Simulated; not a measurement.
Geometry relaxation of BClF$_{3}$ (part 1 of 2)

The run: geometry relaxation of BClF$_{3}$, multiplicity 2. Method and program: UHF/def2-SVP.

The input holds or restrains some coordinates. It belongs to a series of runs on one base structure; here: pulled along the bonds that form and break, towards end B.

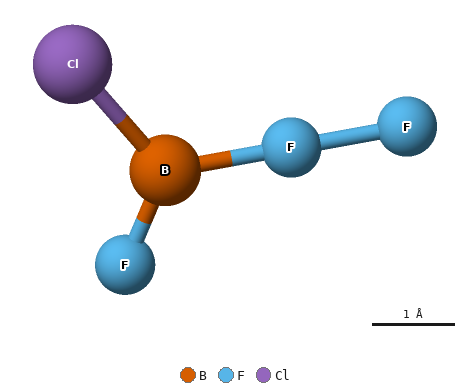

The input geometry (ball-and-stick view, seen at a tilt). Bond lengths as drawn: B–Cl 1.86 Å, B–F 1.32 to 1.57 Å and F–F 1.44 Å.

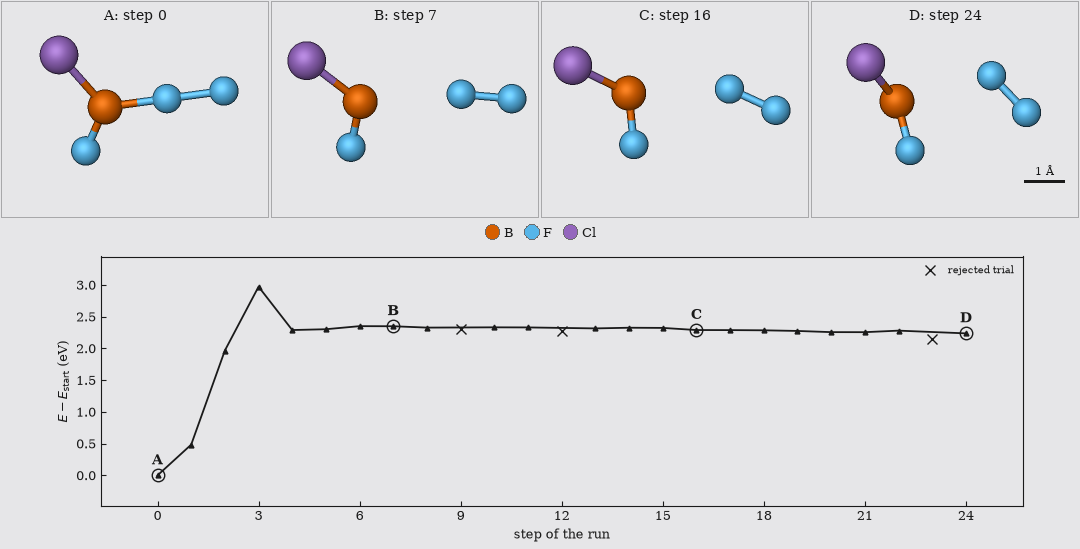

Frames of the restrained relaxation (ball-and-stick view, seen at a tilt) above the curves, on which the letters mark them (the first geometry is step 0 here and step 1 in the log).

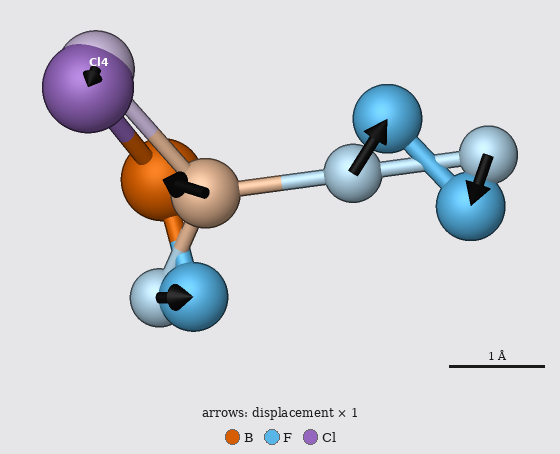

Start (faint) and end (solid) with the displacements as black arrows, at true length (ball-and-stick view, seen at a tilt). The two geometries are laid on each other by the best rigid fit. The largest move after the best rigid fit is that of F2, 0.68 Å. Largest moves by element: F 0.68 Å, B 0.66 Å, Cl 0.24 Å. Distances before and after: B1–F2 1.570 → 2.530 Å, F2–F5 1.440 → 1.271 Å, B1–Cl4 1.860 → 1.754 Å, B1–F3 1.320 → 1.296 Å. Bonds break: B1–F2 (1.57 → 2.53 Å). Over 24 geometry steps the energy rises by 2.237 eV. The largest force component goes from 21 to 3.1 eV/Å. The line search rejected the trial steps at points 9, 12, 23 (counted from 0) and went back. (Atoms are counted from 1 in the order of the input.)

The input that produced these results follows, with the program's output.

## Input
```yaml
crystal:
  periodic: [false, false, false]
  atoms:
    - { symbol: B, position_ang: [0.0, 0.0, 0.0] }
    - { symbol: F, position_ang: [0.0, 0.0, 1.57] }
    - { symbol: F, position_ang: [1.1431, 0.0, -0.66] }
    - { symbol: Cl, position_ang: [-1.6108, 0.0, -0.93] }
    - { symbol: F, position_ang: [0.0, 0.0, 3.01] }
magnetization:
  spin_polarized: true
  initial_magnetization: 1
basis:
  gaussian: { orbitals: def2-SVP }
hamiltonian:
  xc: hf
relax:
  f_tol: 0.15
  max_steps: 25
  restrain:
    - { distance: [1, 4], at: 1.14, k: 30.0 }
    - { distance: [0, 1], at: 2.52, k: 30.0 }
```

Command:
```bash
dft run input.yaml --threads 1 --pin off --max-ram 2048MiB --backend cpu --events-out ev --progress --plain --runs-dir out
```

## Log
```
The last accepted step is kept in [file] (removed where the run ends without a failure and the disk answers)
Engine: dft, x86_64-unknown-linux-gnu
Functional definition: HF
  exchange = exact_x
  correlation = 0
755 factors; integrals over basis functions are off by at most 2.4e-4 eV
mean field evaluation 1: about -21275.3366 eV, gradient 2.5e1 eV
mean field evaluation 2: about -21275.5186 eV, gradient 2.5e1 eV
mean field evaluation 4: about -21279.0811 eV, gradient 4.0e0 eV
mean field evaluation 8: about -21279.3453 eV, gradient 3.4e-1 eV
mean field evaluation 16: about -21279.3468 eV, gradient 2.4e-5 eV
mean field -21279.34675180 eV, -782.0015694695 hartree, gradient 2.4e-5 eV, S^2 0.760285; 0 other end points of the search recorded, 0 dependent functions left out
the calculation of the forces begins
reference -21279.34675180 eV, -782.0015694695 hartree; 25, 24 occupied and 49, 50 virtual orbitals, 755 factors
relax step   1: F+E_penalty+E_count = -21279.34675180 eV  Δ(F+E_penalty+E_count) = +0.000e0 eV  max|allowed force component| = 2.144e1 eV/Å  E_restraint = 14.88750000 eV  max|allowed force component, restraints' pulls added| = 2.643e1 eV/Å  Δτ_max = 0.0000 Å  (75 SCF iters, accepted)
  distance F 1 - F 4 = 1.4400 Å
  distance B 0 - F 1 = 1.5700 Å
these checks for a lower state are left out or cut short: starts, cluster_reference, orbital_swaps, neighbouring_geometries, increment
755 factors; integrals over basis functions are off by at most 2.7e-4 eV
mean field -21278.86229491 eV, -781.9837660071 hartree, gradient 5.3e-5 eV, S^2 0.821264; 0 other end points of the search recorded, 0 dependent functions left out
[... from here on the field's lines of each further geometry are left out, up to the last ...]
relax step   2: F+E_penalty+E_count = -21278.86229491 eV  Δ(F+E_penalty+E_count) = +4.845e-1 eV  max|allowed force component| = 1.490e1 eV/Å  E_restraint = 8.15136733 eV  max|allowed force component, restraints' pulls added| = 1.579e1 eV/Å  Δτ_max = 0.1935 Å  (77 SCF iters, accepted)
relax step   3: F+E_penalty+E_count = -21277.37954597 eV  Δ(F+E_penalty+E_count) = +1.483e0 eV  max|allowed force component| = 7.737e0 eV/Å  E_restraint = 2.79259262 eV  max|allowed force component, restraints' pulls added| = 1.055e1 eV/Å  Δτ_max = 0.1940 Å  (81 SCF iters, accepted)
relax step   4: F+E_penalty+E_count = -21276.37442064 eV  Δ(F+E_penalty+E_count) = +1.005e0 eV  max|allowed force component| = 6.303e0 eV/Å  E_restraint = 0.76927645 eV  max|allowed force component, restraints' pulls added| = 6.315e0 eV/Å  Δτ_max = 0.1948 Å  (83 SCF iters, accepted)
relax step   5: F+E_penalty+E_count = -21277.05724896 eV  Δ(F+E_penalty+E_count) = -6.828e-1 eV  max|allowed force component| = 2.172e0 eV/Å  E_restraint = 0.51824754 eV  max|allowed force component, restraints' pulls added| = 3.219e0 eV/Å  Δτ_max = 0.1905 Å  (76 SCF iters, accepted)
relax step   6: F+E_penalty+E_count = -21277.04438788 eV  Δ(F+E_penalty+E_count) = +1.286e-2 eV  max|allowed force component| = 3.136e0 eV/Å  E_restraint = 0.38125712 eV  max|allowed force component, restraints' pulls added| = 1.587e0 eV/Å  Δτ_max = 0.1440 Å  (72 SCF iters, accepted)
relax step   7: F+E_penalty+E_count = -21276.99598983 eV  Δ(F+E_penalty+E_count) = +4.840e-2 eV  max|allowed force component| = 3.892e0 eV/Å  E_restraint = 0.29259937 eV  max|allowed force component, restraints' pulls added| = 4.569e-1 eV/Å  Δτ_max = 0.1951 Å  (70 SCF iters, accepted)
relax step   8: F+E_penalty+E_count = -21276.99740963 eV  Δ(F+E_penalty+E_count) = -1.420e-3 eV  max|allowed force component| = 3.969e0 eV/Å  E_restraint = 0.28220580 eV  max|allowed force component, restraints' pulls added| = 3.173e-1 eV/Å  Δτ_max = 0.0676 Å  (71 SCF iters, accepted)
relax step   9: F+E_penalty+E_count = -21277.01894480 eV  Δ(F+E_penalty+E_count) = -2.154e-2 eV  max|allowed force component| = 3.716e0 eV/Å  E_restraint = 0.29429071 eV  max|allowed force component, restraints' pulls added| = 3.755e-1 eV/Å  Δτ_max = 0.1565 Å  (67 SCF iters, accepted)
relax step  10: F+E_penalty+E_count = -21277.04796946 eV  Δ(F+E_penalty+E_count) = -2.902e-2 eV  max|allowed force component| = 3.123e0 eV/Å  E_restraint = 0.32448700 eV  max|allowed force component, restraints' pulls added| = 1.012e0 eV/Å  Δτ_max = 0.1607 Å  (71 SCF iters, rejected (line search))
relax step  11: F+E_penalty+E_count = -21277.01454365 eV  Δ(F+E_penalty+E_count) = +4.401e-3 eV  max|allowed force component| = 3.853e0 eV/Å  E_restraint = 0.28074769 eV  max|allowed force component, restraints' pulls added| = 1.825e-1 eV/Å  Δτ_max = 0.0804 Å  (71 SCF iters, accepted)
relax step  12: F+E_penalty+E_count = -21277.01608626 eV  Δ(F+E_penalty+E_count) = -1.543e-3 eV  max|allowed force component| = 3.789e0 eV/Å  E_restraint = 0.27659283 eV  max|allowed force component, restraints' pulls added| = 5.118e-2 eV/Å  Δτ_max = 0.1000 Å  (75 SCF iters, accepted)
relax step  13: F+E_penalty+E_count = -21277.07450290 eV  Δ(F+E_penalty+E_count) = -5.842e-2 eV  max|allowed force component| = 2.403e0 eV/Å  E_restraint = 0.35444905 eV  max|allowed force component, restraints' pulls added| = 1.634e0 eV/Å  Δτ_max = 0.1464 Å  (68 SCF iters, rejected (line search))
relax step  14: F+E_penalty+E_count = -21277.03157371 eV  Δ(F+E_penalty+E_count) = -1.549e-2 eV  max|allowed force component| = 3.428e0 eV/Å  E_restraint = 0.29109153 eV  max|allowed force component, restraints' pulls added| = 3.942e-1 eV/Å  Δτ_max = 0.0626 Å  (71 SCF iters, accepted)
relax step  15: F+E_penalty+E_count = -21277.02086695 eV  Δ(F+E_penalty+E_count) = +1.071e-2 eV  max|allowed force component| = 3.598e0 eV/Å  E_restraint = 0.27784668 eV  max|allowed force component, restraints' pulls added| = 8.971e-2 eV/Å  Δτ_max = 0.0750 Å  (72 SCF iters, accepted)
relax step  16: F+E_penalty+E_count = -21277.02362653 eV  Δ(F+E_penalty+E_count) = -2.760e-3 eV  max|allowed force component| = 3.494e0 eV/Å  E_restraint = 0.28046265 eV  max|allowed force component, restraints' pulls added| = 3.273e-1 eV/Å  Δτ_max = 0.1123 Å  (69 SCF iters, accepted)
relax step  17: F+E_penalty+E_count = -21277.05728137 eV  Δ(F+E_penalty+E_count) = -3.365e-2 eV  max|allowed force component| = 2.954e0 eV/Å  E_restraint = 0.30074837 eV  max|allowed force component, restraints' pulls added| = 6.270e-1 eV/Å  Δτ_max = 0.1688 Å  (68 SCF iters, accepted)
relax step  18: F+E_penalty+E_count = -21277.05819965 eV  Δ(F+E_penalty+E_count) = -9.183e-4 eV  max|allowed force component| = 3.264e0 eV/Å  E_restraint = 0.27071825 eV  max|allowed force component, restraints' pulls added| = 1.973e-1 eV/Å  Δτ_max = 0.1869 Å  (71 SCF iters, accepted)
relax step  19: F+E_penalty+E_count = -21277.06150645 eV  Δ(F+E_penalty+E_count) = -3.307e-3 eV  max|allowed force component| = 3.256e0 eV/Å  E_restraint = 0.25986667 eV  max|allowed force component, restraints' pulls added| = 2.215e-1 eV/Å  Δτ_max = 0.0998 Å  (72 SCF iters, accepted)
relax step  20: F+E_penalty+E_count = -21277.07154198 eV  Δ(F+E_penalty+E_count) = -1.004e-2 eV  max|allowed force component| = 3.105e0 eV/Å  E_restraint = 0.25475299 eV  max|allowed force component, restraints' pulls added| = 2.414e-1 eV/Å  Δτ_max = 0.1059 Å  (71 SCF iters, accepted)
relax step  21: F+E_penalty+E_count = -21277.09014430 eV  Δ(F+E_penalty+E_count) = -1.860e-2 eV  max|allowed force component| = 2.879e0 eV/Å  E_restraint = 0.25954028 eV  max|allowed force component, restraints' pulls added| = 2.180e-1 eV/Å  Δτ_max = 0.1181 Å  (72 SCF iters, accepted)
relax step  22: F+E_penalty+E_count = -21277.09089709 eV  Δ(F+E_penalty+E_count) = -7.528e-4 eV  max|allowed force component| = 2.880e0 eV/Å  E_restraint = 0.25559675 eV  max|allowed force component, restraints' pulls added| = 2.043e-1 eV/Å  Δτ_max = 0.0462 Å  (75 SCF iters, accepted)
relax step  23: F+E_penalty+E_count = -21277.06657306 eV  Δ(F+E_penalty+E_count) = +2.432e-2 eV  max|allowed force component| = 3.375e0 eV/Å  E_restraint = 0.22737618 eV  max|allowed force component, restraints' pulls added| = 6.990e-1 eV/Å  Δτ_max = 0.1258 Å  (69 SCF iters, accepted)
relax step  24: F+E_penalty+E_count = -21277.20033511 eV  Δ(F+E_penalty+E_count) = -1.338e-1 eV  max|allowed force component| = 1.156e0 eV/Å  E_restraint = 0.44380009 eV  max|allowed force component, restraints' pulls added| = 3.217e0 eV/Å  Δτ_max = 0.1837 Å  (72 SCF iters, rejected (line search))
the calculation of the forces begins
reference -21277.10977746 eV, -781.9193621785 hartree; 25, 24 occupied and 49, 50 virtual orbitals, 758 factors
relax step  25: F+E_penalty+E_count = -21277.10977746 eV  Δ(F+E_penalty+E_count) = -4.320e-2 eV  max|allowed force component| = 3.090e0 eV/Å  E_restraint = 0.26076673 eV  max|allowed force component, restraints' pulls added| = 3.454e-2 eV/Å  Δτ_max = 0.0815 Å  (68 SCF iters, accepted)
  distance F 1 - F 4 = 1.2715 Å
  distance B 0 - F 1 = 2.5302 Å
758 factors; integrals over basis functions are off by at most 3.1e-4 eV
mean field evaluation 256: about -21276.5593 eV, gradient 1.1e1 eV
mean field -21277.10977746 eV, -781.9193621785 hartree, gradient 2.7e-5 eV, S^2 0.753249; 1 other end points of the search recorded, 0 dependent functions left out
the calculation of the forces begins
reference -21277.10977746 eV, -781.9193621785 hartree; 25, 24 occupied and 49, 50 virtual orbitals, 758 factors
Total energy: -21277.10977746 eV, -781.9193621785 hartree
Atom 0 at    -0.041120     0.521117    -0.442105 Å, force     0.083336     0.015220    -0.321578 eV/Å
Atom 1 at    -0.518408     0.108827     2.008204 Å, force    -3.089903     0.960069    -1.995897 eV/Å
Atom 2 at     1.087969    -0.092272    -0.276022 Å, force    -0.024334     0.025616     0.018473 eV/Å
Atom 3 at    -1.454440    -0.319011    -1.053530 Å, force    -0.004772     0.012376    -0.003500 eV/Å
Atom 4 at     0.458300    -0.218660     2.753453 Å, force     3.035672    -1.013282     2.302502 eV/Å
Dipole moment:     0.008602     0.085421     0.107301 e Å
```

Cost: the run behind this (5 atoms in its input) took 16 s of wall time on one thread of AMD EPYC 9R45 (Zen 5), with a peak memory of 0.18 GiB. The host was shared with other jobs. The program was a development build.
